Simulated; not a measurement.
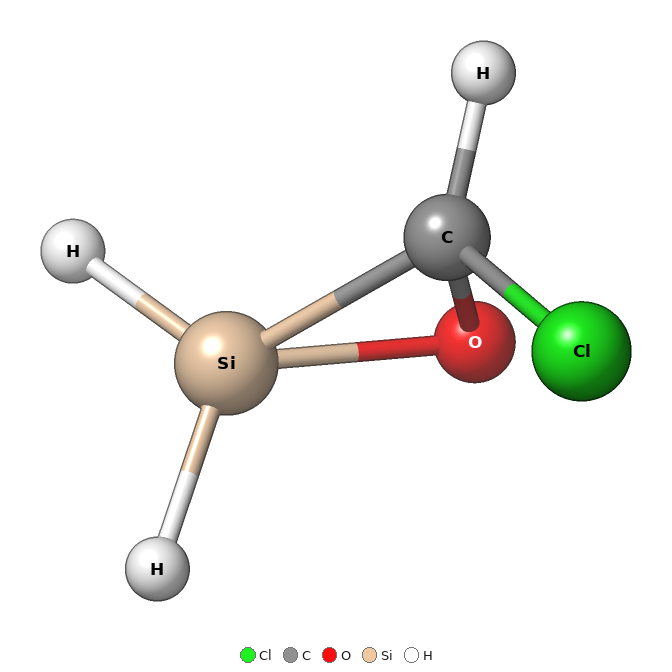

The structure as it stands in the input.

The calculation was set up as follows.

```yaml
crystal:
  periodic: [false, false, false]
  atoms:
    - {symbol: Cl, position_ang: [-0.691402, -1.708956, 1.371053]}
    - {symbol: C, position_ang: [0.382390, -0.677820, 0.425515]}
    - {symbol: O, position_ang: [0.137601, -0.707017, -0.985564]}
    - {symbol: Si, position_ang: [-0.216430, 0.820244, -0.396059]}
    - {symbol: H, position_ang: [1.412073, -0.894990, 0.692927]}
    - {symbol: H, position_ang: [-1.641975, 1.190886, -0.315511]}
    - {symbol: H, position_ang: [0.679041, 1.909653, -0.837958]}
basis:
  gaussian: {orbitals: def2-SVP}
hamiltonian: {xc: {name: PBE}}
md: {timestep: 1 fs, n_steps: 20, ensemble: nve, temperature: 1000, initial_velocities: maxwell_boltzmann, seed: 531}
```

It was started with:

```sh
dft run in.yaml --threads 2 --pin off --events-out ev --progress --plain --max-ram 4352MiB
```

Result (its end):

```
mean field -23510.20307946 eV, -863.9840273823 hartree, gradient 6.9e-6 eV, S^2 0.000000; 1 other end points of the search recorded, 0 dependent functions left out
the calculation of the forces begins
reference -23510.20310923 eV, -863.9840284762 hartree; 24, 24 occupied and 55, 55 virtual orbitals, 866 factors
md step    20: t =    20.00 fs  T =   306.0 K  F+E_penalty+E_count = -23510.20307946 eV  E_kin = 0.197748 eV  conserved = -23510.00533158 eV  (28 SCF iters)
Total energy: -23510.20310923 eV, -863.9840284762 hartree
Atom 0 at    -0.728781    -1.699836     1.406454 Å, force     0.739921     0.174968    -0.526528 eV/Å
Atom 1 at     0.472538    -0.754651     0.319904 Å, force    -1.815844     1.073764     0.068236 eV/Å
Atom 2 at     0.214424    -0.740770    -1.031505 Å, force    -0.552708     0.475503    -0.380621 eV/Å
Atom 3 at    -0.250249     0.859978    -0.358440 Å, force     2.233813     0.501797    -0.885202 eV/Å
Atom 4 at     1.495348    -0.953875     0.556449 Å, force     1.175276    -0.458281     0.803171 eV/Å
Atom 5 at    -1.705460     0.983066    -0.307756 Å, force    -0.564050     0.205648     0.016785 eV/Å
Atom 6 at     0.622572     2.199761    -1.014789 Å, force    -1.216409    -1.973398     0.904159 eV/Å
Dipole moment:     0.110420     0.492386    -0.007657 e Å
```

The run converged.

The calculation behind this (7 atoms in its input) took 17 s on 2 threads of AMD EPYC 7B13. The host was shared with other jobs. The program was a development build.
